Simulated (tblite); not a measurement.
# Run report: C₅H₁₀OSi, saddle-point search

System: C₅H₁₀OSi.
Method: GFN2-xTB saddle search (eigenvector following) and harmonic vibrations, gas phase (tblite 0.8.0).

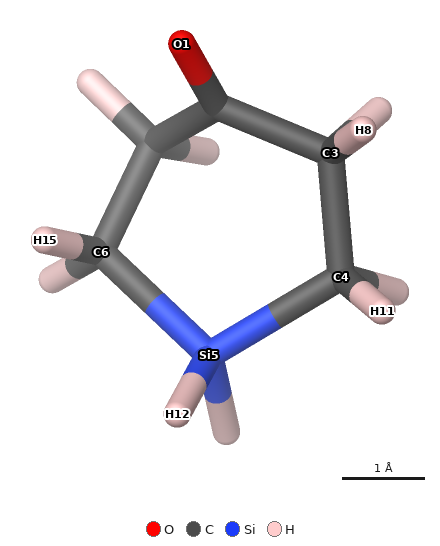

*The input geometry (stick view, seen at a tilt; atoms are numbered from 1 in the order of the input).*

Bond lengths as drawn: C–C 1.51 to 1.54 Å, C–H 1.09 Å, C–O 1.21 Å, C–Si 1.90 to 1.91 Å and H–Si 1.47 Å.

### Input file
```
{"job": {"xc": "GFN2-xTB", "basis": "xTB", "kind": "saddle"}, "charge": 0, "multiplicity": 1}
O      1.327929    -0.081244     2.212213
C      1.056677     0.081232     1.047929
C      1.285136    -0.998682     0.014970
C      0.121731    -1.276352    -0.957295
Si    -1.485992    -0.282112    -0.671274
C     -1.048010     1.195683     0.445651
C      0.473240     1.369479     0.523182
H      1.566730    -1.908560     0.548560
H      2.163154    -0.673793    -0.552399
H      0.460608    -1.105062    -1.979491
H     -0.117186    -2.338379    -0.907053
H     -2.508888    -1.114383    -0.031636
H     -1.968940     0.198931    -1.972792
H     -1.495339     2.121488     0.084118
H     -1.431116     1.037301     1.454076
H      0.874268     1.592154    -0.466278
H      0.725997     2.182300     1.207520
```

The first line tells a small driver script what to run in tblite; the rest is the geometry in Å.

Run on 1 CPU thread, shared host.

Command:
```bash
OMP_NUM_THREADS=1 python <driver script> task.json out
```

### What the program printed
```
step      E/eV     max force
  0    -587.22697   0.0171
  1    -587.22338   0.0542
  2    -587.22530   0.0207
  3    -587.22407   0.0190
  4    -587.22282   0.0392
  5    -587.22272   0.0355
  6    -587.22276   0.0000
lowest wavenumbers (cm-1): -144.5 50.3 152.1 302.4 332.6 430.3
```

### Trajectory as extended XYZ (Å, eV, eV/Å), 7 frames, from step=0 to step=6
```
17
Properties=species:S:1:pos:R:3:forces:R:3 step=0 energy=-587.22697
O     1.3279   -0.0812    2.2122    0.0020   0.0080  -0.0070
C     1.0567    0.0812    1.0479    0.0030   0.0020   0.0050
C     1.2851   -0.9987    0.0150   -0.0030  -0.0020   0.0030
C     0.1217   -1.2764   -0.9573    0.0020   0.0030  -0.0050
Si   -1.4860   -0.2821   -0.6713   -0.0010  -0.0020   0.0040
C    -1.0480    1.1957    0.4457    0.0010  -0.0010   0.0020
C     0.4732    1.3695    0.5232    0.0010   0.0010  -0.0030
H     1.5667   -1.9086    0.5486   -0.0150  -0.0030   0.0060
H     2.1632   -0.6738   -0.5524    0.0060  -0.0100   0.0120
H     0.4606   -1.1051   -1.9795    0.0080   0.0150  -0.0020
H    -0.1172   -2.3384   -0.9071    0.0000   0.0000  -0.0170
H    -2.5089   -1.1144   -0.0316    0.0000  -0.0060   0.0030
H    -1.9689    0.1989   -1.9728   -0.0060  -0.0050   0.0030
H    -1.4953    2.1215    0.0841   -0.0030  -0.0040  -0.0020
H    -1.4311    1.0373    1.4541    0.0050   0.0030   0.0050
H     0.8743    1.5922   -0.4663   -0.0010  -0.0010  -0.0040
H     0.7260    2.1823    1.2075    0.0020   0.0000  -0.0030
17
Properties=species:S:1:pos:R:3:forces:R:3 step=1 energy=-587.22338
O     1.3712   -0.0570    2.1995   -0.0070   0.0080  -0.0350
C     1.0717    0.0943    1.0402    0.0040  -0.0010   0.0230
C     1.2889   -0.9918    0.0110   -0.0030  -0.0080  -0.0060
C     0.1119   -1.2973   -0.9377   -0.0010  -0.0230  -0.0270
Si   -1.4815   -0.2659   -0.6957   -0.0180  -0.0080  -0.0080
C    -1.0534    1.1793    0.4667   -0.0150   0.0040   0.0060
C     0.4663    1.3748    0.5211   -0.0050  -0.0020   0.0020
H     1.5926   -1.8934    0.5473   -0.0090   0.0040  -0.0040
H     2.1522   -0.6604   -0.5752   -0.0060  -0.0090   0.0080
H     0.4485   -1.1851   -1.9707   -0.0130   0.0000   0.0500
H    -0.1454   -2.3527   -0.8318    0.0140   0.0510  -0.0120
H    -2.5528   -1.0854   -0.1166    0.0300   0.0190  -0.0130
H    -1.9009    0.2573   -2.0055    0.0080  -0.0140   0.0340
H    -1.5242    2.1084    0.1431    0.0120  -0.0270   0.0080
H    -1.4144    0.9818    1.4775    0.0110   0.0070  -0.0270
H     0.8501    1.6021   -0.4744   -0.0030  -0.0030   0.0040
H     0.7192    2.1909    1.2015    0.0000   0.0000  -0.0020
17
Properties=species:S:1:pos:R:3:forces:R:3 step=2 energy=-587.22530
O     1.3438   -0.0720    2.2069    0.0050   0.0030   0.0070
C     1.0623    0.0864    1.0446    0.0000   0.0010  -0.0050
C     1.2865   -0.9958    0.0130   -0.0020   0.0000   0.0040
C     0.1176   -1.2848   -0.9494    0.0020   0.0090   0.0030
Si   -1.4839   -0.2758   -0.6807    0.0030   0.0000   0.0040
C    -1.0499    1.1890    0.4540    0.0040  -0.0010  -0.0010
C     0.4706    1.3718    0.5224    0.0010   0.0010  -0.0030
H     1.5773   -1.9024    0.5472   -0.0100  -0.0040   0.0070
H     2.1584   -0.6677   -0.5618    0.0050  -0.0080   0.0070
H     0.4555   -1.1377   -1.9753    0.0080   0.0140  -0.0130
H    -0.1289   -2.3435   -0.8767    0.0000  -0.0100  -0.0110
H    -2.5257   -1.1026   -0.0660   -0.0050  -0.0090   0.0070
H    -1.9413    0.2218   -1.9848   -0.0070   0.0000  -0.0050
H    -1.5068    2.1153    0.1069   -0.0040   0.0050  -0.0030
H    -1.4238    1.0158    1.4633    0.0000  -0.0010   0.0080
H     0.8649    1.5967   -0.4693    0.0000  -0.0010  -0.0040
H     0.7233    2.1855    1.2056    0.0010   0.0010  -0.0030
17
Properties=species:S:1:pos:R:3:forces:R:3 step=3 energy=-587.22407
O     1.3617   -0.0621    2.2018    0.0000   0.0050  -0.0100
C     1.0684    0.0916    1.0415    0.0020   0.0000   0.0060
C     1.2880   -0.9931    0.0115   -0.0020  -0.0030   0.0000
C     0.1138   -1.2931   -0.9417    0.0000  -0.0040  -0.0090
Si   -1.4821   -0.2692   -0.6906   -0.0050  -0.0030  -0.0010
C    -1.0521    1.1824    0.4624   -0.0040   0.0010   0.0020
C     0.4677    1.3738    0.5215   -0.0010  -0.0010   0.0000
H     1.5873   -1.8964    0.5469   -0.0080  -0.0010   0.0020
H     2.1542   -0.6627   -0.5708    0.0000  -0.0070   0.0060
H     0.4507   -1.1696   -1.9719   -0.0020   0.0070   0.0130
H    -0.1401   -2.3491   -0.8466    0.0060   0.0150  -0.0100
H    -2.5432   -1.0911   -0.1000    0.0090   0.0030  -0.0010
H    -1.9141    0.2453   -1.9980   -0.0010  -0.0050   0.0110
H    -1.5184    2.1103    0.1307    0.0030  -0.0080   0.0020
H    -1.4173    0.9933    1.4726    0.0040   0.0020  -0.0070
H     0.8551    1.6005   -0.4726   -0.0010  -0.0020  -0.0010
H     0.7205    2.1890    1.2031    0.0000   0.0010  -0.0030
17
Properties=species:S:1:pos:R:3:forces:R:3 step=4 energy=-587.22282
O     1.3853   -0.0511    2.1942   -0.0040   0.0030  -0.0160
C     1.0765    0.0979    1.0373    0.0010   0.0000   0.0100
C     1.2907   -0.9883    0.0077   -0.0010  -0.0070  -0.0070
C     0.1073   -1.3056   -0.9292    0.0010  -0.0160  -0.0180
Si   -1.4789   -0.2598   -0.7046   -0.0080  -0.0060  -0.0060
C    -1.0552    1.1734    0.4728   -0.0070   0.0010   0.0010
C     0.4634    1.3763    0.5222   -0.0010  -0.0020   0.0020
H     1.6063   -1.8869    0.5423   -0.0060   0.0050  -0.0050
H     2.1458   -0.6514   -0.5874   -0.0070  -0.0060   0.0060
H     0.4412   -1.2185   -1.9649   -0.0100  -0.0010   0.0350
H    -0.1570   -2.3562   -0.7995    0.0110   0.0370  -0.0070
H    -2.5658   -1.0726   -0.1478    0.0170   0.0100  -0.0070
H    -1.8743    0.2773   -2.0154    0.0050  -0.0080   0.0200
H    -1.5325    2.1027    0.1610    0.0050  -0.0110   0.0030
H    -1.4104    0.9635    1.4825    0.0040   0.0030  -0.0120
H     0.8427    1.6070   -0.4742   -0.0010  -0.0010   0.0020
H     0.7151    2.1924    1.2031    0.0000   0.0000  -0.0010
17
Properties=species:S:1:pos:R:3:forces:R:3 step=5 energy=-587.22272
O     1.3838   -0.0562    2.1929    0.0050  -0.0030   0.0210
C     1.0766    0.0970    1.0366   -0.0040   0.0010  -0.0160
C     1.2941   -0.9838    0.0021    0.0030  -0.0100  -0.0140
C     0.1038   -1.3126   -0.9223    0.0080  -0.0170  -0.0140
Si   -1.4766   -0.2560   -0.7095    0.0030  -0.0070  -0.0040
C    -1.0557    1.1722    0.4740    0.0010  -0.0030  -0.0030
C     0.4624    1.3766    0.5258    0.0020   0.0000  -0.0020
H     1.6254   -1.8805    0.5307   -0.0060   0.0110  -0.0100
H     2.1386   -0.6351   -0.6015   -0.0140  -0.0060   0.0070
H     0.4334   -1.2467   -1.9608   -0.0090  -0.0050   0.0320
H    -0.1654   -2.3590   -0.7717    0.0100   0.0340  -0.0020
H    -2.5715   -1.0634   -0.1632    0.0020   0.0010  -0.0010
H    -1.8587    0.2861   -2.0209    0.0010  -0.0010   0.0020
H    -1.5335    2.1017    0.1655   -0.0040   0.0060  -0.0020
H    -1.4115    0.9580    1.4820   -0.0020  -0.0020   0.0060
H     0.8423    1.6113   -0.4693    0.0010   0.0010  -0.0010
H     0.7125    2.1905    1.2097    0.0010   0.0000   0.0010
17
Properties=species:S:1:pos:R:3:forces:R:3 step=6 energy=-587.22276
O     1.3841   -0.0552    2.1934    0.0000   0.0000   0.0000
C     1.0766    0.0971    1.0368    0.0000   0.0000   0.0000
C     1.2930   -0.9850    0.0032    0.0000   0.0000   0.0000
C     0.1048   -1.3101   -0.9242    0.0000   0.0000   0.0000
Si   -1.4770   -0.2572   -0.7081    0.0000   0.0000   0.0000
C    -1.0556    1.1726    0.4733    0.0000   0.0000   0.0000
C     0.4627    1.3764    0.5249    0.0000   0.0000   0.0000
H     1.6194   -1.8823    0.5330    0.0000   0.0000   0.0000
H     2.1401   -0.6399   -0.5978    0.0000   0.0000   0.0000
H     0.4354   -1.2390   -1.9610    0.0000   0.0000   0.0000
H    -0.1629   -2.3566   -0.7789    0.0000   0.0000   0.0000
H    -2.5688   -1.0666   -0.1588    0.0000   0.0000   0.0000
H    -1.8632    0.2831   -2.0190    0.0000   0.0000   0.0000
H    -1.5332    2.1020    0.1636    0.0000   0.0000   0.0000
H    -1.4115    0.9598    1.4818    0.0000   0.0000   0.0000
H     0.8427    1.6102   -0.4704    0.0000   0.0000   0.0000
H     0.7132    2.1908    1.2082    0.0000   0.0000   0.0000
```

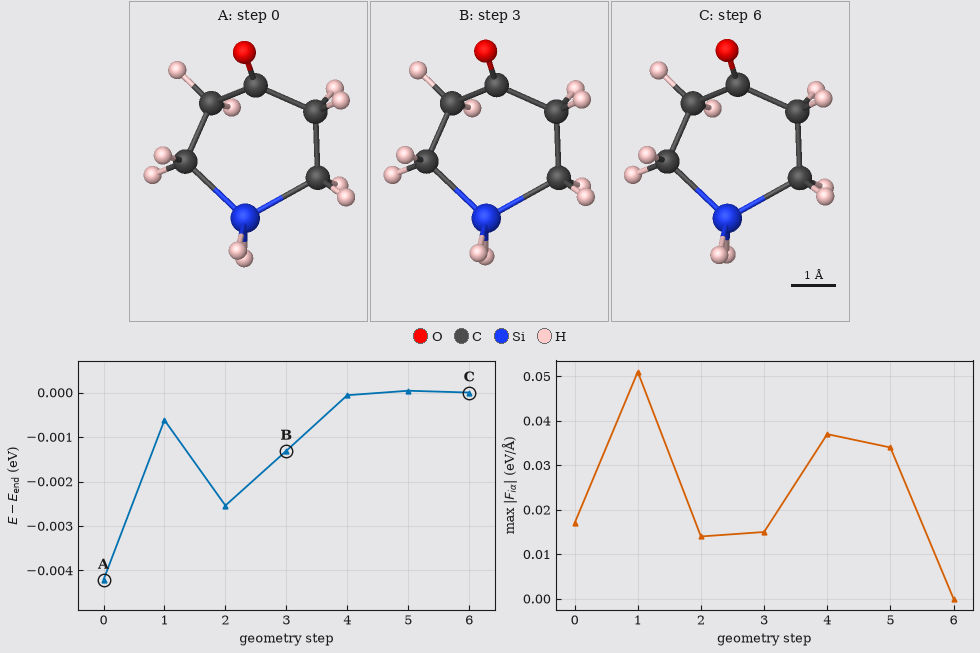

*Frames of the saddle-point search (ball-and-stick view, seen at a tilt) above the curves, on which the letters mark them (steps are counted from 0).*

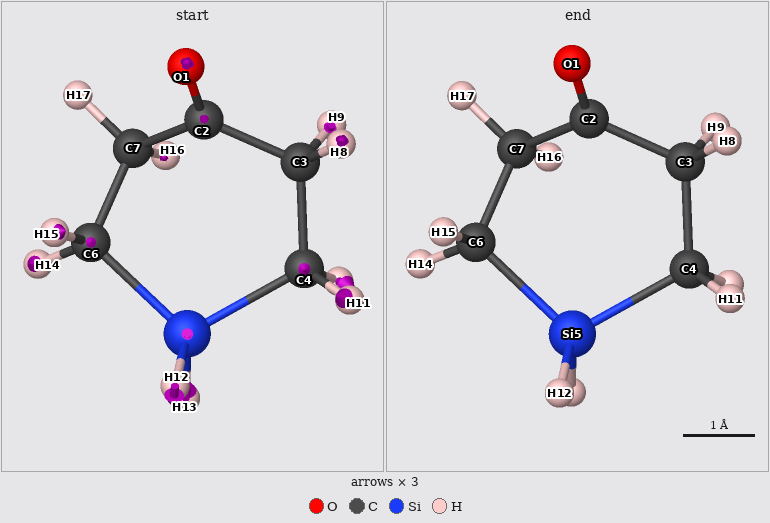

*Before (left) and after (right) the saddle-point search, at one scale (ball-and-stick view, seen at a tilt). The pink arrows give the displacements, magnified 3 times.*

H12 moves most after the best rigid fit: 0.15 Å. Largest moves by element: H 0.15 Å, O 0.06 Å, C 0.05 Å, Si 0.05 Å. The energy rises by 0.004 eV in 6 geometry steps. The largest force component goes from 0.017 to under 0.0001 eV/Å. (Atoms are counted from 1 in the order of the input.)

### Key numbers

```tsv
quantity	value
outcome	converged
total energy	−587.2228 eV
point group	C1
wall time	2.5 s
peak memory	0.2 GiB
```

Hardware: one thread of Intel Xeon 6975P-C. The machine was shared with other jobs.
